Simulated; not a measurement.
# The band structure of 2H-ZrCl₂ bilayer, 2H (AA') in an electric field

2H-ZrCl₂ bilayer, 2H (AA'), a = 3.332 Å in the plane. Computed with LDA (a plane-wave cutoff of 420 eV and 18 × 18 × 1 k-points). The field stands at right angles to the layer. Each panel has its zero at its own valence-band top.

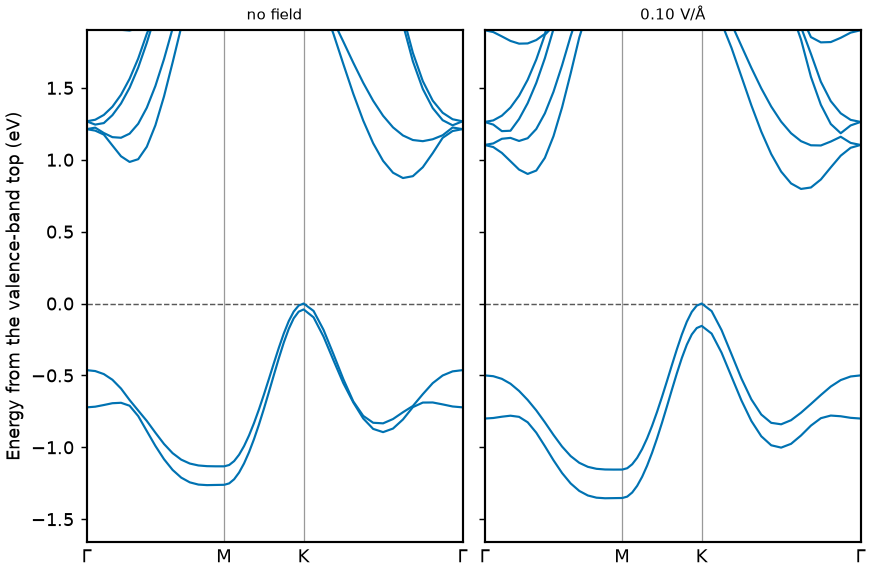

```
   field  gap on the path (eV)  smallest vertical gap (eV)  valence top                               conduction bottom
no field                  0.87                        1.58            K  between Γ and K (about 37 % of the way from Γ)
0.10 V/Å                  0.80                        1.50            K  between Γ and K (about 37 % of the way from Γ)
```

The gap on this path is largest with no field, 0.87 eV, and smallest with 0.10 V/Å, 0.80 eV. Gaps from LDA tend to fall short of measured ones, often by a third or more.

Wall times of the underlying runs (LDA, ZrCl2, 6 atoms, k-mesh 18×18×1, cutoff 420 eV), all on 4 threads of Intel Xeon Platinum 8375C at 2.90GHz (Ice Lake), shared host:

| run | wall time |
| --- | --- |
| SCF, bands and DOS | 18 s |
| SCF and bands | 10 s |
